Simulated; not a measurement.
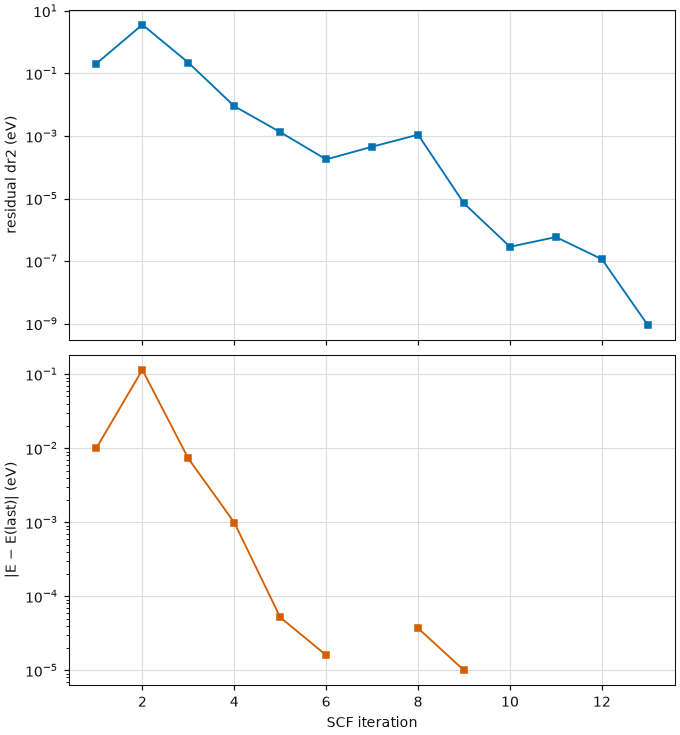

The plot shows the SCF iterations of a calculation: density residual dr2, distance of the Harris–Foulkes energy from its last value. Energy differences below 3 × 10⁻⁶ eV aren't drawn. The starting density is a sum of atomic densities corrected by a trained network.

CrCoSi (3 atoms in the cell), run with an electronic-structure code.

```
crystal:
  lattice:
    - [1.2914415102, 0.7456141036, 5.8673815057]
    - [-1.2914415102, 0.7456141036, 5.8673815057]
    - [0.0, -1.4912282071, 5.8673815057]
  atoms:
    - { symbol: Cr, position: [0.5569546404, 0.5569546404, 0.5569546404] }
    - { symbol: Co, position: [0.0017445563, 0.0017445563, 0.0017445563] }
    - { symbol: Si, position: [0.7742172849, 0.7742172849, 0.7742172849] }
basis:
  ecutwfc: 420
kpoints:
  mp_grid: { grid: [24, 24, 24] }
hamiltonian:
  xc: pbe
scf:
  occupations: { method: tetrahedron_uncorrected }
output:
  forces: true
  eigenvalues: true
  stress: true
```

Command:
```bash
dft run input.yaml --threads 1 --pin off --max-ram 2560MiB --backend cpu --events-out ev --progress --plain --runs-dir out
```

> How did this run end?

It converged, after 13 iterations. The residual falls unevenly and jumps up by a factor of two or more 4 times on the way down, most sharply at step 2 (by a factor of about 20).

A run of the calculation behind this (3 atoms in its input) took 48 s of wall time on one thread of Intel Xeon 6975P-C (Granite Rapids), with a peak memory of 1.1 GiB. The host was shared, and the program was a development build.
